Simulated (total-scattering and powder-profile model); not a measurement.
# Preferred orientation in the powder pattern of Cu₂Ni

Cu₂Ni in the orthorhombic space group Amm2, with a = 4.171 Å, b = 2.530 Å and c = 13.114 Å. The lines were simulated for Cu Kα₁ and Kα₂ radiation, once for crystallites that point in all directions alike and once for a sample with a preferred orientation. Lines that stand closer than their width are drawn as one, and each pattern is scaled to its own strongest.

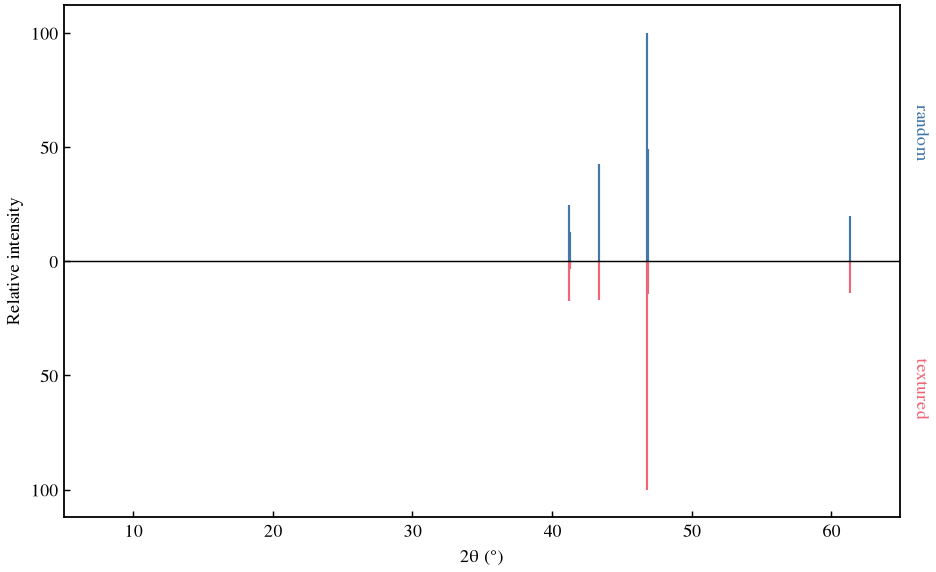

(106) at 46.9° changes most, from 49 % to 14 % of the strongest peak. The texture follows the March–Dollase function with parameter 0.5, under 1: crystallites lie mostly with (110) planes parallel to the sample's surface, as plates do, and reflections of planes near to them gain. The structure is taken as given: this run doesn't tell whether it is the form that the compound takes at room conditions.
